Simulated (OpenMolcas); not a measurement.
# BCl2 (SMILES Cl[B]Cl): levels of theory compared

Wanted: a comparison of 3 runs (ROHF/STO-3G, UM06-2X/STO-3G, UPBE0/STO-3G) of BCl2. 

Program for the calculation: OpenMolcas 26.06.

### 1 The molecule

BCl2: 3 atoms, total charge 0, spin state doublet. SMILES: `Cl[B]Cl`. One bond was lengthened or shortened from a relaxed shape.

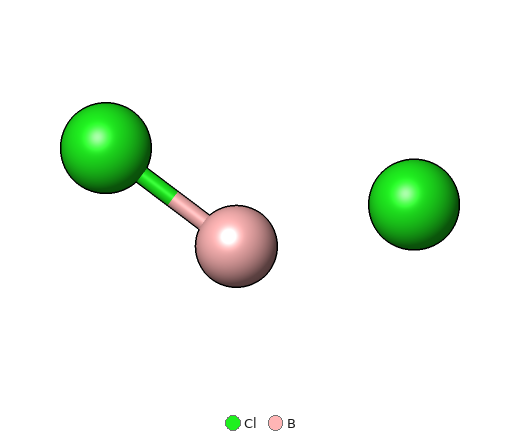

The structure, seen from a chosen angle (chlorine green, boron pink).

### 2 The energy at ROHF/STO-3G (run 1)

Input file struct.xyz:

```xyz
3

Cl     0.580356    -1.894436     0.101727
B     -0.463900    -0.050300    -0.256900
Cl     0.081500     1.511100     0.213700
```

Input file step1.input:

```
* BCl2 Hartree-Fock
&GATEWAY
BasLib = $CurrDir
Coord = struct.xyz
Basis = STO-3G
Group = NoSym
&SEWARD
&SCF
UHF
Spin = 2
Scramble = 0.25
PrOrbitals = 1 1
&RASSCF
FileOrb = $Project.UnaOrb
Spin = 2
Nactel = 1 0 0
Inactive = 19
Ras2 = 1
OutOrbitals = Canonical
OrbListing = Nothing
```

The basis set STO-3G is read from a file made from the Basis Set Exchange's data (not shown).

Run with:

```sh
$ export MOLCAS_MEM=1860
$ pymolcas step1.input > step1.log
```

The program printed:

```text
--- Start Module: gateway ---
[...]
--- Stop Module: gateway /rc=_RC_ALL_IS_WELL_ ---
[...]
      Basis functions           23
[...]
--- Start Module: scf ---
[...]
       Convergence after  14 Iterations
[...]
::    Total SCF energy                               -933.4846619566
[...]
      Total spin, S                                     0.5042092754
[...]
--- Stop Module: scf /rc=_RC_ALL_IS_WELL_ ---
--- Start Module: rasscf ---
[...]
      Number of active orbitals                  1
[...]
      Spin quantum number                      0.5
[...]
      Active orbitals                            1
[...]
      Number of CSFs                             1
[...]
      Number of root(s) required                 1
[...]
      Convergence after  9 iterations
[...]
      printout of CI-coefficients larger than  0.05 for root  1
      energy=    -933.483552
      conf/sym  1     Coeff  Weight
             1  u   1.00000 1.00000
      Natural orbitals and occupation numbers for root  1
      sym 1:   1.000000
      ************************************************************************************************************************
      *                                                    Final results                                                     *
[...]
::    RASSCF root number  1 Total energy:   -933.48355157
[...]
      Total electronic charge=   39.000000
      Total            charge=   -0.000000
[...]
      Dipole Moment (debye):
      Origin of the operator (angstrom)=    0.2228   -0.1724    0.1013
                   X= -1.6788E+00               Y=  1.7711E+00               Z= -7.1047E-01           Total=  2.5416E+00
      Quadrupole Moment (debye*angstrom):
[...]
--- Stop Module: rasscf /rc=_RC_ALL_IS_WELL_ ---
[...]
```

Wall time 2.4 s (1 thread of Intel Xeon Platinum 8488C (Sapphire Rapids), shared host); peak memory 0.37 GiB.

### 3 A single-point energy at UM06-2X/STO-3G (run 2)

struct.xyz is that of step 2.

Input file test.inp:

```
* BCl2 Kohn-Sham DFT
>>> EXPORT MOLCAS_PRINT=2

&gateway
  baslib = $CurrDir
  coord = struct.xyz
  basis = STO-3G
  group = NoSym

&seward
  gridinput
  Grid=UltraFine
  End of Grid

&scf
  uhf
  spin = 2
  ksdft = M062X
  thresholds = 1e-10 1e-07 1e-07 1e-05
  prorbitals = 1 1
```

The basis set STO-3G is read from a file made from the Basis Set Exchange's data (not shown).

Run with:

```sh
$ export MOLCAS_MEM=1860
$ pymolcas test.inp > test.log
```

The program printed:

```text
--- Start Module: gateway ---
[...]
--- Stop Module: gateway /rc=_RC_ALL_IS_WELL_ ---
--- Start Module: seward ---
[...]
      Basis functions           23
--- Stop Module: seward /rc=_RC_ALL_IS_WELL_ ---
--- Start Module: scf ---
[...]
       Convergence after  14 Iterations
[...]
::    Total KS-DFT energy                            -934.8975010717
[...]
      Total spin, S                                     0.5026238400
[...]
      Total electronic charge=   39.000000
      Total            charge=   -0.000000
[...]
      Dipole Moment (debye):
      Origin of the operator (angstrom)=    0.2228   -0.1724    0.1013
                   X= -1.3579E+00               Y=  1.7847E+00               Z= -5.3515E-01           Total=  2.3055E+00
      Quadrupole Moment (debye*angstrom):
[...]
--- Stop Module: scf /rc=_RC_ALL_IS_WELL_ ---
[...]
```

It took 5.4 s on 1 thread of Intel Xeon Platinum 8488C (Sapphire Rapids), shared host; peak memory 0.37 GiB.

### 4 The energy at UPBE0/STO-3G (run 3)

struct.xyz is that of step 3.

Input file test.inp:

```
&GATEWAY
BasLib=$CurrDir
Coord=struct.xyz
Basis=STO-3G
Group=NoSym
&SEWARD
GridInput
Grid=UltraFine
End of Grid
&SCF
UHF
Spin=2
KSDFT=PBE0
Thresholds=1e-10 1e-07 1e-07 1e-05
PrOrbitals=1 1
```

The basis set STO-3G is read from a file made from the Basis Set Exchange's data (not shown).

Run with:

```sh
$ export MOLCAS_MEM=1860
$ pymolcas test.inp > test.log
```

The program printed:

```text
--- Start Module: gateway ---
[...]
--- Stop Module: gateway /rc=_RC_ALL_IS_WELL_ ---
--- Start Module: seward ---
[...]
      Basis functions           23
--- Stop Module: seward /rc=_RC_ALL_IS_WELL_ ---
--- Start Module: scf ---
[...]
       Convergence after  11 Iterations
[...]
::    Total KS-DFT energy                            -934.5601440610
[...]
      Total spin, S                                     0.5026782705
[...]
      Total electronic charge=   39.000000
      Total            charge=   -0.000000
[...]
      Dipole Moment (debye):
      Origin of the operator (angstrom)=    0.2228   -0.1724    0.1013
                   X= -1.1820E+00               Y=  1.7418E+00               Z= -4.4471E-01           Total=  2.1514E+00
      Quadrupole Moment (debye*angstrom):
[...]
--- Stop Module: scf /rc=_RC_ALL_IS_WELL_ ---
[...]
```

Wall time 3.9 s (1 thread of Intel Xeon Platinum 8488C (Sapphire Rapids), shared host); peak memory 0.37 GiB.

### 5 All runs side by side

```
run           level  scramble  integration grid  SCF convergence threshold  energy (Eh)  dipole moment (D)  wall time
  1     ROHF/STO-3G      0.25                 –                          –  -933.483552               2.54      2.4 s
  2  UM06-2X/STO-3G         –         UltraFine                      1e-10  -934.897501               2.31      5.4 s
  3    UPBE0/STO-3G         –         UltraFine                      1e-10  -934.560144               2.15      3.9 s
```

### 6 What came out

```
                                 quantity          value
                      run 3: total energy  -934.56014 Eh
                     run 3: dipole moment         2.15 D
run 3: HOMO energy (highest over α and β)       -5.62 eV
 run 3: LUMO energy (lowest over α and β)       -0.65 eV
                              run 3: ⟨S²⟩          0.755
```

In words: The dipole moment runs from 2.15 D (UPBE0/STO-3G) to 2.54 D (ROHF/STO-3G). Totals of different functionals can't be ranked against each other. In runs 1, 2, 3 the basis is minimal, so dipoles, gaps and forces are rough. All runs together took 12 s, the longest 5.4 s.
